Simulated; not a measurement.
Single-point calculation of TaH2SO2F

System: TaH2SO2F.
Method: RKS wPBEh/def2-mTZVPP.

The geometry comes from this level: PBE0-D4/def2-TZVP.

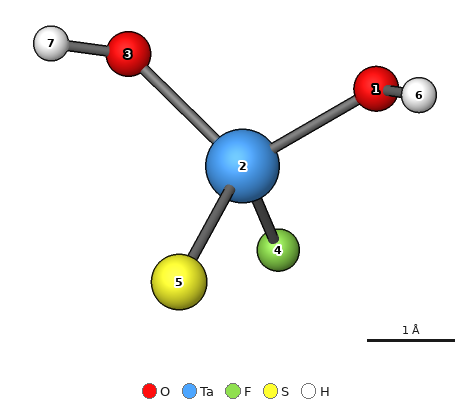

Fig. 1: The input geometry (ball-and-stick view, seen at a tilt; atoms are numbered from 1 in the order of the input). Sticks mark near contacts. Bond lengths as drawn: F–Ta 1.87 Å, H–O 0.96 Å, O–Ta 1.88 Å and S–Ta 2.16 Å.

### The input
```yaml
crystal:
  periodic: [true, true, true]
  atoms:
    - {symbol: O, position_ang: [-1.430585, 0.554731, 0.771011]}
    - {symbol: Ta, position_ang: [-0.085738, -0.149867, -0.344943]}
    - {symbol: O, position_ang: [1.148854, -1.083606, 0.729457]}
    - {symbol: F, position_ang: [-0.851521, -1.324031, -1.587524]}
    - {symbol: S, position_ang: [0.921418, 1.461966, -1.375630]}
    - {symbol: H, position_ang: [-1.734843, 1.452284, 0.911848]}
    - {symbol: H, position_ang: [2.093615, -0.979378, 0.850181]}
basis:
  gaussian: {orbitals: def2-mTZVPP}
hamiltonian: {xc: {name: wPBEh}}
output: {forces: true}
```

Hardware: 4 threads of Arm Neoverse V2, 23 GiB of memory available, shared host.

Launch command:
```bash
dft run in.yaml --threads 4 --pin off --events-out ev --progress --plain --max-ram 10444MiB
```

### Output
```
Error: YAML parse error: error: line 2 column 3: crystal: missing field `lattice` (a structure is typed as `lattice` and `atoms`, a molecule's as `atoms` in Å alone, or read from a run's directory, `checkpoint`)
 --> <input>:2:3
  |
1 | crystal:
2 |   periodic: [true, true, true]
  |   ^ crystal: missing field `lattice` (a structure is typed as `lattice` and `atoms`, a molecule's as `atoms` in Å alone, or read from a run's directory, `checkpoint`)
3 |   atoms:
4 |     - {symbol: O, position_ang: [-1.430585, 0.554731, 0.771011]}
  |
```

### What the run reported

- outcome: refused by the program

The input was spoiled on purpose: periodic. The program refused the input: “YAML parse error: error: line 2 column 3: crystal: missing field `lattice` (a structure is typed as `lattice` and `atoms`, a molecule's as `atoms` in Å alone, or read from a run's directory, `checkpoint`) --> <input>:2:3 | 1 | crystal: 2 | periodic: [true, true, true] | ^ crystal: missing field `lattice` (a structure …”

The run behind this (7 atoms in its input) lasted 0.05 s of wall time on 4 threads of Arm Neoverse V2. The machine was shared, so the time is rough. The program was a development build.
